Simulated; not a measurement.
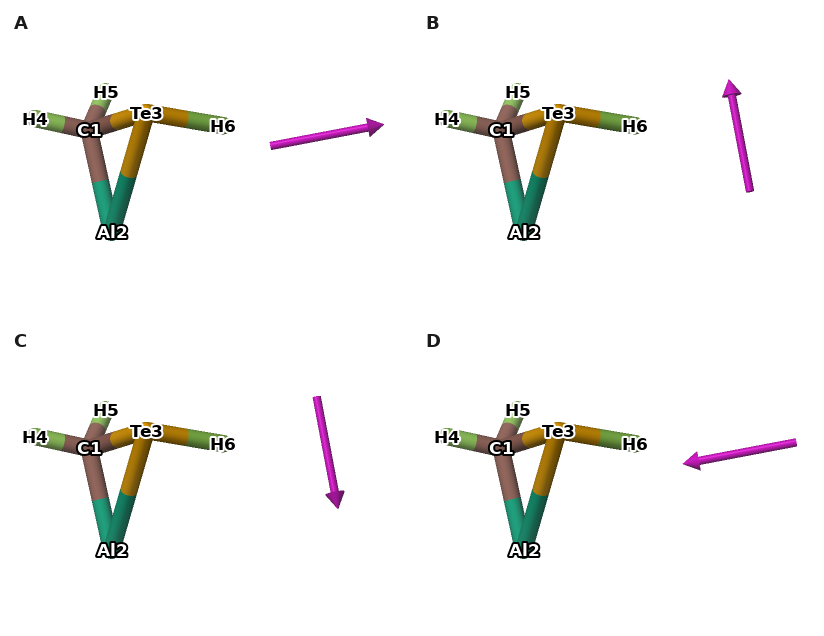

The same molecule four times, each with an arrow. The geometry was computed by an optimisation with PBE-D4/def2-SVP. No frequency run is at hand to confirm it as a minimum. Method: RKS PBE-D4/def2-SVP, core potentials on Te.

**Which arrow points along the dipole moment, from the negative to the positive end?**

B. The dipole moment is 1.39 D; it points from the side of Al2 to the side of H5 (the outermost atoms at the two ends).

The run behind this (6 atoms in its input) needed 19 s of wall time on 2 threads of Arm Neoverse V2. The host was shared, so the time is rough. The program was a development build.
